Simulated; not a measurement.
System: LiGeBr3, space group P4/mbm (No. 127), 10 atoms in the cell.

```xyz
10
Lattice="7.5566 0.0000 0.0000 0.0000 7.5566 0.0000 0.0000 0.0000 5.3710" Properties=species:S:1:pos:R:3 pbc="T T T"
Li    0.0000    3.7783    2.6855
Li    3.7783    0.0000    2.6855
Ge    3.7783    3.7783    0.0000
Ge    0.0000    0.0000    0.0000
Br    6.3144    2.5362    0.0000
Br    5.0204    6.3144    0.0000
Br    3.7783    3.7783    2.6855
Br    1.2421    5.0204    0.0000
Br    2.5362    1.2421    0.0000
Br    0.0000    0.0000    2.6855
```

Method: DFT PBE, scalar-relativistic, plane waves, PAW, no spin polarisation, 4×4×6 k mesh, 420 eV cutoff, Gaussian smearing of 0.02 eV.

What does the calculation give for the electronic structure? The path is Γ–X–M–Γ–Z–R–A–Z|X–R|M–A.

The material is gapped. The gap along this path is 0.99 eV and direct: both edges lie at Z. The top valence level at Z is a single band, not degenerate (spin aside). The top valence band spans 2.0 eV and the lowest conduction band 1.8 eV. The direct gaps are 0.99 eV at Z, 2.15 eV at R and 3.82 eV at M.

The structure is an invented one, so it need not be a known or stable phase.

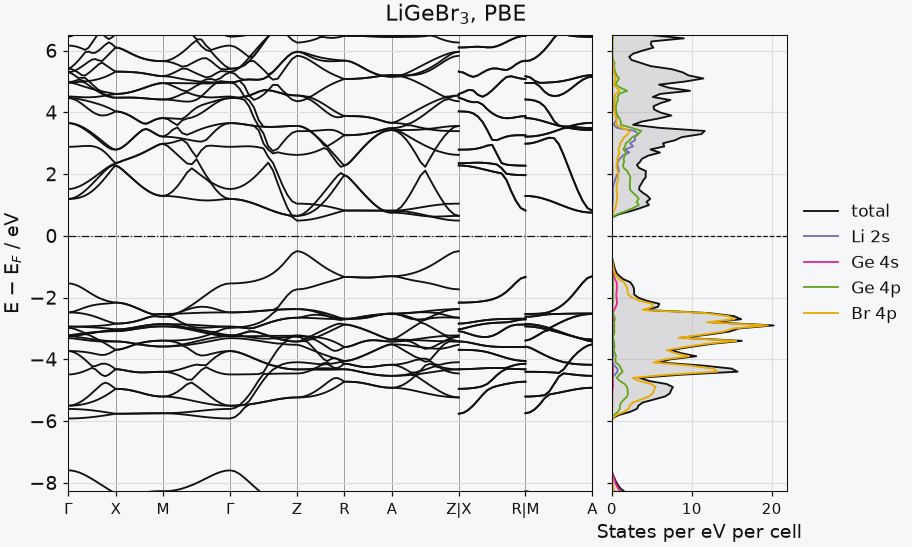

Band structure and density of states. Energies are counted from the Fermi level. The partial curves are projected on Löwdin-orthogonalised atomic shells; they sum to less than the total at higher energies, where shells without a projector contribute.

Run time: the PBE single point behind this (10 atoms in its input) took 2.1 min of wall time on one thread of Intel Xeon 6975P-C (Granite Rapids), with a peak memory of 1.4 GiB. Command: `dft run input.yaml --threads 1 --pin off --max-ram 2560MiB --backend cpu --events-out ev --progress --plain --runs-dir out`. The host was shared with other jobs. The program was a development build.
